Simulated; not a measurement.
# B on Au(111): change of the work function

Wanted: Δφ(θ) for B/Au(111), starting from the fcc site.

Method: plane-wave DFT, PBE, built-in PAW, in the first sound run; inputs show where later runs differ.

### 1. The starting structure

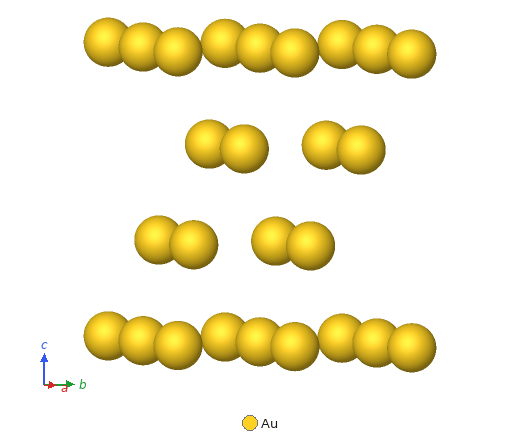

Start, viewed from the side, with the c axis up; gold yellow. 2×2×1 cells are drawn. Some periodic images of atoms are drawn too.

The cell holds 4 atoms: 4 Au. Cell: a = 2.885 Å, b = 2.885 Å, c = 25.067 Å, α = 90.0°, β = 90.0°, γ = 60.0°. Vacuum lies along c.

### 2. The clean slab

The bare slab comes first, as the zero from which every change is counted. The two lowest layers are held at bulk places and the upper ones relax. The dipole correction removes the false field that a one-sided slab makes across the periodic vacuum, so each face gets a flat vacuum level of its own.

The input, input.yaml:

```yaml
crystal:
  lattice:
    - [2.8849956672, 0.0, 0.0]
    - [1.4424978336, 2.4984795376, 0.0]
    - [0.0, 0.0, 25.0667672949]
  atoms:
    - { symbol: Au, position: [0.0, 0.0, 0.3590411118] }
    - { symbol: Au, position: [0.3333333333, 0.3333333333, 0.4530137039] }
    - { symbol: Au, position: [0.6666666667, 0.6666666667, 0.5469862961] }
    - { symbol: Au, position: [0.0, 0.0, 0.6409588882] }
kpoints:
  mp_grid: { grid: [12, 12, 1] }
hamiltonian:
  xc: pbe
scf:
  occupations: { method: fermi_dirac, width: 0.1 }
  convergence: { dr2_threshold: 1.0e-08 }
efield:
  axis: 3
  dipole_correction: true
  ramp_position: 0.97
  ramp_width: 0.06
relax:
  f_tol: 0.02
  max_steps: 60
  constraints: [{ sites: [0, 1] }]
output:
  write_potential: true
  write_density: true
  volumetric_format: npy
```

On the command line:

```bash
$ dft run input.yaml --threads 4 --pin off --max-ram 12288MiB --backend cpu --events-out ev --progress --plain --runs-dir out
```

Numbers of over 12 decimals in the logs are rounded to 6 here.

What it wrote:

```text
Engine: dft, aarch64-unknown-linux-gnu
Pseudopotentials: kind: paw
Pseudopotential: Au, paw, valence charge 19, recommended cutoff 420 eV (normal), Au.paw
Functional definition: PBE
  parameter kappa = 0.804
  parameter beta = 0.066725
  exchange = pbe_x(kappa = kappa, mu = beta*pi^2/3)
  correlation = pbe_c(beta = beta)
Crystal: 4 atoms, lattice volume = 180.684 Å³
Basis set: ecut = 420 eV, 3551 PW (Γ), exchange–correlation on 40×40×360 points (8 copies of the dense FFT grid, shifted against one another)
Bands: 46, of which v1, the nominal top of the filled ones, is band 38 counted from 1 (37 counted from 0)
Symmetry: 6 space group operations
k-points: 19 of 144 (time reversal used)
Non-local potential: Au, projectors of the file, l = 0: 3, l = 1: 2, l = 2: 2, l = 3: 1
PAW form: soft (Blöchl's): semilocal exchange-correlation on the pseudo side does not see the compensation charge
PAW one-centre angular grid: Au, 590 points (default); XC on 64 Gauss nodes
Initial density: superposition of atomic densities (neutral atoms: chi_scale 0, normalization atom), corrected by the library's trained network
Initial wavefunctions: pseudopotential atomic-orbital guess
Functional: x = pbe(κ = 0.804, μ = 0.219515), c = pbe(β = 0.066725)
SCF iter   1: F=—  HF=-52596.643584 eV  |F-HF|=—  |Δ(HF+E_count)|=         —  Δρ=2.65e-3  dr2=1.90e-1  ethr=1.77e-3  p=0.000 e·Å  D=2.37e-14 V/Å  ΔV_dip=-0.00 eV  dr2_dipole=3.35e-8  V_vac-E_F(+/−)=4.66/4.66 eV  ⟨swp⟩=8.5  Hψ=3805  notcnv=0  defer=13
efield: sawtooth ramp at fractional position 0.9700 (set: `efield.ramp_position`, or a place that a band, a saddle search or an elastic batch's reference lends), width 0.0600; the density the first Hamiltonian is built on has a dipole p = 0.000 e·Å; the dipole correction subtracts the counter field D = 2.37e-14 V/Å, which shifts the + side's vacuum level by -0.00 eV against the − side's; the planar-averaged density in the ramp window peaks in size at 8.1e-6 e/Å³
preconditioner: auto → LDOS  [metal: Δε(μ)=0.172 eV  Ē_g=9.110 eV  σ=0.100 eV  W_gap=0.38  n_scr=18 (ndim 8)  ℏωp=18.3 eV  f_vac=0.579  D(μ)=1.84/eV (n_scr^D=10)  β→1.0]
SCF iter   2: F=—  HF=-52596.644385 eV  |F-HF|=—  |Δ(HF+E_count)|=   8.01e-4  Δρ=2.54e-3  dr2=2.99e-2  ethr=2.50e-4  p=-0.000 e·Å  D=-4.26e-5 V/Å  ΔV_dip=0.00 eV  dr2_dipole=1.06e-8  V_vac-E_F(+/−)=5.15/5.15 eV  ⟨swp⟩=2.2  Hψ=1469  notcnv=0  defer=30
SCF iter   3: F=—  HF=-52596.638968 eV  |F-HF|=—  |Δ(HF+E_count)|=   5.42e-3  Δρ=5.04e-4  dr2=1.80e-3  ethr=3.94e-5  p=-0.000 e·Å  D=-1.46e-5 V/Å  ΔV_dip=0.00 eV  dr2_dipole=1.40e-8  V_vac-E_F(+/−)=5.06/5.05 eV  ⟨swp⟩=2.0  Hψ=1309  notcnv=0  defer=30
SCF iter   4: F=—  HF=-52596.638909 eV  |F-HF|=—  |Δ(HF+E_count)|=   5.84e-5  Δρ=2.39e-4  dr2=4.64e-4  ethr=2.37e-6  p=-0.000 e·Å  D=-5.95e-6 V/Å  ΔV_dip=0.00 eV  dr2_dipole=7.80e-11  V_vac-E_F(+/−)=5.08/5.08 eV  ⟨swp⟩=2.3  Hψ=1444  notcnv=0  defer=30
SCF iter   5: F=—  HF=-52596.638839 eV  |F-HF|=—  |Δ(HF+E_count)|=   7.03e-5  Δρ=6.27e-5  dr2=1.28e-5  ethr=6.10e-7  p=-0.000 e·Å  D=-2.82e-6 V/Å  ΔV_dip=0.00 eV  dr2_dipole=2.92e-11  V_vac-E_F(+/−)=5.09/5.09 eV  ⟨swp⟩=2.1  Hψ=1264  notcnv=0  defer=30
SCF iter   6: F=—  HF=-52596.638844 eV  |F-HF|=—  |Δ(HF+E_count)|=   5.10e-6  Δρ=1.93e-5  dr2=5.64e-7  ethr=1.69e-8  p=-0.000 e·Å  D=-1.44e-6 V/Å  ΔV_dip=0.00 eV  dr2_dipole=5.84e-11  V_vac-E_F(+/−)=5.09/5.09 eV  ⟨swp⟩=3.1  Hψ=1625  notcnv=0  defer=30
SCF iter   7: F=—  HF=-52596.638889 eV  |F-HF|=—  |Δ(HF+E_count)|=   4.47e-5  Δρ=6.30e-6  dr2=5.34e-8  ethr=7.43e-10  p=-0.000 e·Å  D=-6.30e-7 V/Å  ΔV_dip=0.00 eV  dr2_dipole=1.48e-11  V_vac-E_F(+/−)=5.09/5.09 eV  ⟨swp⟩=2.1  Hψ=1289  notcnv=0  defer=30
SCF iter   8: F=-52596.638889 eV  HF=-52596.638889 eV  |F-HF|=8.84e-9  |Δ(HF+E_count)|=   2.57e-7  Δρ=1.33e-6  dr2=2.77e-9  ethr=1.32e-11  p=-0.000 e·Å  D=-8.92e-8 V/Å  ΔV_dip=0.00 eV  dr2_dipole=6.00e-13  V_vac-E_F(+/−)=5.09/5.09 eV  ⟨swp⟩=10.5  Hψ=6252  notcnv=0
SCF 1 converged in 8 iterations: F = -52596.638889 eV  dr2 = 2.77e-9
  greatest PAW one-centre occupation: 1.000 electrons in one spin orbital (limit 2), on the Au atom at site 0 (counted from 0), in its partial waves of l = 0
relax step   1: F+E_penalty+E_count = -52596.63888925 eV  Δ(F+E_penalty+E_count) = +0.000e0 eV  max|allowed force component| = 4.529e-1 eV/Å  Δτ_max = 0.0000 Å  (8 SCF iters, accepted)
Initial density: handed on by an earlier stage of this run
Initial wavefunctions: those handed on with the density
iter 1 solved again at ethr=6.60e-5 eV; its pass at ethr=3.10e-3 eV (dr2=5.02e-2 eV) is discarded
SCF iter   1: F=—  HF=-52596.690389 eV  |F-HF|=—  |Δ(HF+E_count)|=         —  Δρ=5.26e-3  dr2=5.37e-2  ethr=6.60e-5  p=0.000 e·Å  D=2.11e-6 V/Å  ΔV_dip=-0.00 eV  dr2_dipole=6.16e-4  V_vac-E_F(+/−)=5.11/5.11 eV  ⟨swp⟩=2.0  Hψ=3735  notcnv=0  defer=19
efield: sawtooth ramp at fractional position 0.9700 (set: `efield.ramp_position`, or a place that a band, a saddle search or an elastic batch's reference lends), width 0.0600; the density the first Hamiltonian is built on has a dipole p = 0.000 e·Å; the dipole correction subtracts the counter field D = 2.11e-6 V/Å, which shifts the + side's vacuum level by -0.00 eV against the − side's; the planar-averaged density in the ramp window peaks in size at 1.2e-5 e/Å³
preconditioner: auto → LDOS  [metal: Δε(μ)=0.042 eV  Ē_g=9.104 eV  σ=0.100 eV  W_gap=0.10  n_scr=18 (ndim 8)  ℏωp=18.3 eV  f_vac=0.572  D(μ)=2.06/eV (n_scr^D=10)  β→1.0]
SCF iter   2: F=—  HF=-52596.694778 eV  |F-HF|=—  |Δ(HF+E_count)|=   4.39e-3  Δρ=3.93e-3  dr2=9.20e-2  ethr=6.60e-5  p=0.004 e·Å  D=3.99e-3 V/Å  ΔV_dip=-0.10 eV  dr2_dipole=1.25e-2  V_vac-E_F(+/−)=4.99/5.09 eV  ⟨swp⟩=2.4  Hψ=1486  notcnv=0  defer=19
SCF iter   3: F=—  HF=-52596.676926 eV  |F-HF|=—  |Δ(HF+E_count)|=   1.79e-2  Δρ=6.43e-4  dr2=3.08e-3  ethr=6.60e-5  p=-0.002 e·Å  D=-1.74e-3 V/Å  ΔV_dip=0.04 eV  dr2_dipole=9.43e-4  V_vac-E_F(+/−)=5.14/5.10 eV  ⟨swp⟩=2.1  Hψ=1442  notcnv=0  defer=19
SCF iter   4: F=—  HF=-52596.676902 eV  |F-HF|=—  |Δ(HF+E_count)|=   2.43e-5  Δρ=3.74e-4  dr2=7.20e-4  ethr=4.05e-6  p=-0.002 e·Å  D=-2.42e-3 V/Å  ΔV_dip=0.06 eV  dr2_dipole=5.96e-5  V_vac-E_F(+/−)=5.15/5.09 eV  ⟨swp⟩=2.1  Hψ=1311  notcnv=0  defer=22
SCF iter   5: F=—  HF=-52596.676753 eV  |F-HF|=—  |Δ(HF+E_count)|=   1.49e-4  Δρ=7.00e-5  dr2=3.56e-5  ethr=9.47e-7  p=-0.003 e·Å  D=-3.00e-3 V/Å  ΔV_dip=0.08 eV  dr2_dipole=5.36e-6  V_vac-E_F(+/−)=5.17/5.09 eV  ⟨swp⟩=2.1  Hψ=1300  notcnv=0  defer=22
[...]
efield: sawtooth ramp at fractional position 0.9700 (set: `efield.ramp_position`, or a place that a band, a saddle search or an elastic batch's reference lends), width 0.0600; the density the first Hamiltonian is built on has a dipole p = -0.003 e·Å; the dipole correction subtracts the counter field D = -2.99e-3 V/Å, which shifts the + side's vacuum level by +0.08 eV against the − side's; the planar-averaged density in the ramp window peaks in size at 1.1e-5 e/Å³
preconditioner: auto → LDOS  [metal: Δε(μ)=0.030 eV  Ē_g=9.090 eV  σ=0.100 eV  W_gap=0.07  n_scr=18 (ndim 8)  ℏωp=18.3 eV  f_vac=0.571  D(μ)=2.08/eV (n_scr^D=10)  β→1.0]
SCF iter   2: F=—  HF=-52596.680183 eV  |F-HF|=—  |Δ(HF+E_count)|=   3.19e-5  Δρ=1.03e-3  dr2=4.91e-3  ethr=7.51e-6  p=-0.001 e·Å  D=-1.07e-3 V/Å  ΔV_dip=0.03 eV  dr2_dipole=1.07e-3  V_vac-E_F(+/−)=5.12/5.09 eV  ⟨swp⟩=2.3  Hψ=1669  notcnv=0  defer=32
SCF iter   3: F=—  HF=-52596.679185 eV  |F-HF|=—  |Δ(HF+E_count)|=   9.98e-4  Δρ=1.75e-4  dr2=8.20e-5  ethr=6.46e-6  p=-0.003 e·Å  D=-2.60e-3 V/Å  ΔV_dip=0.07 eV  dr2_dipole=9.63e-6  V_vac-E_F(+/−)=5.16/5.09 eV  ⟨swp⟩=2.0  Hψ=1319  notcnv=0  defer=32
SCF iter   4: F=—  HF=-52596.679167 eV  |F-HF|=—  |Δ(HF+E_count)|=   1.78e-5  Δρ=6.40e-5  dr2=1.93e-5  ethr=1.08e-7  p=-0.003 e·Å  D=-2.59e-3 V/Å  ΔV_dip=0.06 eV  dr2_dipole=7.14e-6  V_vac-E_F(+/−)=5.15/5.09 eV  ⟨swp⟩=3.1  Hψ=1610  notcnv=0  defer=32
SCF iter   5: F=—  HF=-52596.679194 eV  |F-HF|=—  |Δ(HF+E_count)|=   2.68e-5  Δρ=3.22e-5  dr2=5.78e-6  ethr=2.54e-8  p=-0.003 e·Å  D=-2.71e-3 V/Å  ΔV_dip=0.07 eV  dr2_dipole=1.92e-6  V_vac-E_F(+/−)=5.16/5.09 eV  ⟨swp⟩=2.3  Hψ=1097  notcnv=0  defer=32
SCF iter   6: F=—  HF=-52596.679242 eV  |F-HF|=—  |Δ(HF+E_count)|=   4.82e-5  Δρ=7.79e-6  dr2=3.31e-7  ethr=7.61e-9  p=-0.003 e·Å  D=-2.76e-3 V/Å  ΔV_dip=0.07 eV  dr2_dipole=1.31e-7  V_vac-E_F(+/−)=5.16/5.09 eV  ⟨swp⟩=2.6  Hψ=1366  notcnv=0  defer=32
SCF iter   7: F=-52596.679242 eV  HF=-52596.679242 eV  |F-HF|=2.74e-8  |Δ(HF+E_count)|=   1.23e-9  Δρ=2.02e-6  dr2=8.87e-9  ethr=1.32e-11  p=-0.003 e·Å  D=-2.78e-3 V/Å  ΔV_dip=0.07 eV  dr2_dipole=7.36e-10  V_vac-E_F(+/−)=5.16/5.09 eV  ⟨swp⟩=8.9  Hψ=6680  notcnv=0
SCF 3 converged in 7 iterations: F = -52596.679242 eV  dr2 = 8.87e-9
relax step   3: F+E_penalty+E_count = -52596.67924179 eV  Δ(F+E_penalty+E_count) = -2.442e-3 eV  max|allowed force component| = 3.338e-2 eV/Å  Δτ_max = 0.0445 Å  (7 SCF iters, accepted)
SCF iter   1: F=—  HF=-52596.679325 eV  |F-HF|=—  |Δ(HF+E_count)|=         —  Δρ=2.15e-4  dr2=1.30e-4  ethr=1.62e-6  p=-0.003 e·Å  D=-2.78e-3 V/Å  ΔV_dip=0.07 eV  dr2_dipole=2.24e-5  V_vac-E_F(+/−)=5.16/5.09 eV  ⟨swp⟩=3.0  Hψ=1833  notcnv=0  defer=33
efield: sawtooth ramp at fractional position 0.9700 (set: `efield.ramp_position`, or a place that a band, a saddle search or an elastic batch's reference lends), width 0.0600; the density the first Hamiltonian is built on has a dipole p = -0.003 e·Å; the dipole correction subtracts the counter field D = -2.78e-3 V/Å, which shifts the + side's vacuum level by +0.07 eV against the − side's; the planar-averaged density in the ramp window peaks in size at 1.2e-5 e/Å³
preconditioner: auto → LDOS  [metal: Δε(μ)=0.025 eV  Ē_g=9.092 eV  σ=0.100 eV  W_gap=0.06  n_scr=18 (ndim 8)  ℏωp=18.3 eV  f_vac=0.571  D(μ)=2.08/eV (n_scr^D=10)  β→1.0]
SCF iter   2: F=—  HF=-52596.679299 eV  |F-HF|=—  |Δ(HF+E_count)|=   2.61e-5  Δρ=1.39e-4  dr2=8.08e-5  ethr=1.71e-7  p=-0.003 e·Å  D=-3.01e-3 V/Å  ΔV_dip=0.08 eV  dr2_dipole=1.09e-5  V_vac-E_F(+/−)=5.17/5.09 eV  ⟨swp⟩=2.6  Hψ=1757  notcnv=0  defer=33
SCF iter   3: F=—  HF=-52596.679293 eV  |F-HF|=—  |Δ(HF+E_count)|=   5.89e-6  Δρ=2.59e-5  dr2=1.41e-6  ethr=1.06e-7  p=-0.003 e·Å  D=-2.83e-3 V/Å  ΔV_dip=0.07 eV  dr2_dipole=1.27e-7  V_vac-E_F(+/−)=5.16/5.09 eV  ⟨swp⟩=2.0  Hψ=1266  notcnv=0  defer=33
SCF iter   4: F=—  HF=-52596.679345 eV  |F-HF|=—  |Δ(HF+E_count)|=   5.24e-5  Δρ=7.47e-6  dr2=1.30e-7  ethr=1.86e-9  p=-0.003 e·Å  D=-2.85e-3 V/Å  ΔV_dip=0.07 eV  dr2_dipole=3.26e-9  V_vac-E_F(+/−)=5.16/5.09 eV  ⟨swp⟩=2.8  Hψ=1607  notcnv=0  defer=33
SCF iter   5: F=-52596.679345 eV  HF=-52596.679345 eV  |F-HF|=1.63e-8  |Δ(HF+E_count)|=   1.80e-9  Δρ=1.58e-6  dr2=5.83e-9  ethr=1.32e-11  p=-0.003 e·Å  D=-2.84e-3 V/Å  ΔV_dip=0.07 eV  dr2_dipole=1.44e-10  V_vac-E_F(+/−)=5.16/5.09 eV  ⟨swp⟩=8.5  Hψ=6508  notcnv=0
SCF 4 converged in 5 iterations: F = -52596.679345 eV  dr2 = 5.83e-9
relax step   4: F+E_penalty+E_count = -52596.67934504 eV  Δ(F+E_penalty+E_count) = -1.032e-4 eV  max|allowed force component| = 3.321e-4 eV/Å  Δτ_max = 0.0072 Å  (5 SCF iters, accepted)
NSCF: frozen V_eff on 19 k-points
the band table was solved once a step of the walk had ended and its energy, with any forces and stress, was formed, with the checks that follow a solve (4848 applications of the Hamiltonian). They found nothing against the state; the energy, forces and stress were not computed again (output.eigenvalues in the input reference)
WARN: The input density's exchange-correlation potential varies sharply where the density is thin. Do not read a vacuum level from v_tot or v_xc, or from such a field of the output density. On a cell that repeats whose density bears no net charge and no dipole along the vacuum's axis use v_es (v_loc + v_h of the components); under efield.dipole_correction with no amplitude use v_es + v_field, which holds any external [...]
SCF converged after 5 iterations
Free energy (F): -52596.679345 eV
Harris-Foulkes:  -52596.679345 eV  (|F-HF|=1.63e-8)
Internal energy: -52596.616976 eV  (E = F + TS)
E sigma→0 (E₀):  -52596.648161 eV
Entropy (-TS):   -0.062369 eV (-15.592 meV/atom)
Fermi energy:    4.576791 eV
Dipole field:    D = -0.002861 V/Å  (p = -0.002856 e·Å, saw-weighted, corrected)
Work function:   Φ+ = 5.1611 eV   Φ− = 5.0894 eV
Levels:          The Fermi level and band energies are counted from a zero that moves with the ramp; work functions are not
--- Per-component energies (eV) ---
  E_band       = -2028.269013
  E_kinetic    = 2417.174752
  E_local      = -123812.545826  (includes V_loc(G=0)·N_el)
  E_nonlocal   = 297.482365
  E_hartree    = 60807.441548
  E_xc         = -909.996381
  E_vxc        = -1098.008811  (∫ρ·V_xc dr)
  E_paw        = -38827.364877  (= ΣΔE_a)
  E_vpaw       = -1447.265217  (= ΣTr[D̂ρ^β])
  E_aug_tail   = 0.005791  (compensation charges beyond the density's cutoff)
  E_efield     = 0.000004  (sawtooth field / dipole correction)
  E_vefield    = 0.016680  (∫n·V_field dr)
  E_ewald      = 47431.185648
  E_smearing   = -0.062369  (= −TS)
  E_closure    = 0.000000  (closes the sum)
  Σ components = -52596.679345   (vs F -52596.679345, Δ=0.00e0)
--- Forces (eV/Å), atoms counted from 1 ---
  atom   1  Au    -0.00000000     0.00000000    -0.46100368
  atom   2  Au     0.00000000    -0.00000000     0.46099689
  atom   3  Au     0.00000000    -0.00000000    -0.00028474
  atom   4  Au     0.00000000    -0.00000000     0.00033215
  max |Σ_I F_I| component: 4.06e-5 eV/Å
--- Band table (eV; the first three rows and the last of 19) ---
  k-point 0: bands = [... 34 lower, 1.7691, 2.2535, 2.2535, 2.5120, 2.5120, 3.2454, 4.5875, 8.8871, ... 4 higher]
  k-point 1: bands = [... 34 lower, 1.7913, 1.9875, 2.2470, 2.3346, 2.5176, 3.6533, 5.1813, 8.9999, ... 4 higher]
  k-point 2: bands = [... 34 lower, 1.7371, 1.7451, 2.2250, 2.5297, 2.6213, 4.3338, 6.3960, 9.3547, ... 4 higher]
  k-point 18: bands = [... 34 lower, 2.3516, 2.3787, 7.4935, 7.5162, 7.5524, 8.1112, 9.4211, 9.4522, ... 4 higher]
--- Relaxed structure (4 steps of the walk, 4 accepted, 0 SCFs on fresh bases) ---
  F+E_penalty+E_count = -52596.67934504 eV   max|allowed force component| = 3.321e-4 eV/Å
  atoms:
    - { symbol: Au, position: [0.0, 0.0, 0.359041] }
    - { symbol: Au, position: [0.333333, 0.333333, 0.453014] }
    - { symbol: Au, position: [0.666667, 0.666667, 0.550234] }
    - { symbol: Au, position: [1.4451660324752276e-17, 0, 0.649948] }
```

Run time: 14 s. Hardware: 4 threads of Arm Neoverse V1, shared host; peak memory 0.56 GiB.

Relaxation path:

```csv
step,energy less that of the first step (eV),largest force component (eV/Å)
1,0.0000,0.4529
2,-0.0379,0.1601
3,-0.0404,0.0334
4,-0.0405,0.0003
```

The run keeps the 6 symmetry operations that it works with, so distortions that break them were not tested.

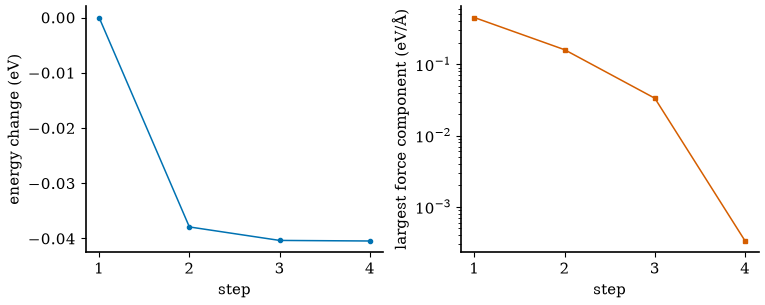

Energy and largest force along the relaxation.

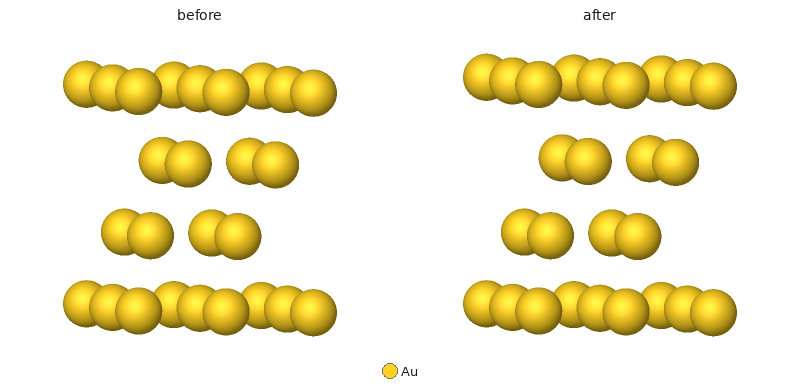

Before and after, at one scale.

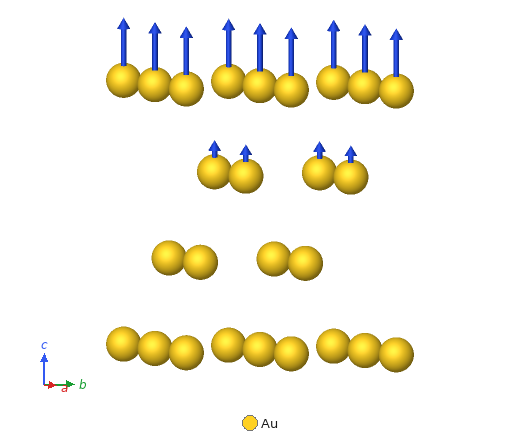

Displacements in the relaxation, exaggerated; the longest in the cell stands for 0.23 Å. 2×2×1 cells are drawn. Some periodic images of atoms are drawn too.

The atoms that moved most (Å):

| atom | dx | dy | dz | length |
| --- | --- | --- | --- | --- |
| Au4 | 0.000 | 0.000 | 0.225 | 0.225 |
| Au3 | 0.000 | 0.000 | 0.081 | 0.081 |

The relaxed structure:

```xyz
4
Lattice="2.8850 0.0000 0.0000 1.4425 2.4985 0.0000 0.0000 0.0000 25.0668" Properties=species:S:1:pos:R:3
Au    0.0000    0.0000    9.0000
Au    1.4425    0.8328   11.3556
Au    2.8850    1.6657   13.7926
Au    0.0000    0.0000   16.2921
```

This step gave:

| Quantity | Value |
| --- | --- |
| energy at zero smearing | -52596.6482 eV |
| work function, upper face | 5.161 eV |
| work function, lower face | 5.089 eV |
| dipole along the normal | -0.002856 e·Å |
| step between the vacuum levels | 0.07171 eV |

Running mean over 2.356 Å of the planar mean; the ramp of the sawtooth is left out. Table of electron's electrostatic potential energy less the Fermi level by z:

| z (Å) | electron's electrostatic potential energy less the Fermi level (eV) |
| --- | --- |
| 4 | 5.09 |
| 6 | 5.03 |
| 8 | -3.47 |
| 10 | -8.66 |
| 12 | -8.28 |
| 14 | -8.47 |
| 16 | -8.13 |
| 18 | 2.69 |
| 20 | 5.15 |
| 22 | 5.16 |

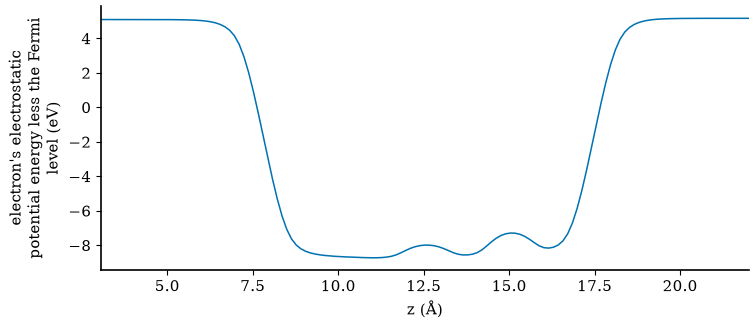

Electron's electrostatic potential energy less the Fermi level, plotted against z.

The relaxation took 4 steps and lowered the energy by 0.040 eV; the largest force on the free atoms ends at 3.3e-4 eV/Å.

The work function of the upper face is 5.16 eV.

(Part 1 of 6 ends here.)

[Logs are printed without paths, hosts, clocks, repeated set-up lines and the standing remarks that a program may print on its own settings, such as how far it seeks lower states.]

[Hosts, paths, dates, database ids (printed as entryN), source tags and the programs' standing remarks are cut or masked in the printed files.]

[Maps of the electrostatic potential energy from the program leave out the sawtooth potential of an applied field or a dipole correction, so their vacuum need not be flat; planar profiles and work functions include it.]
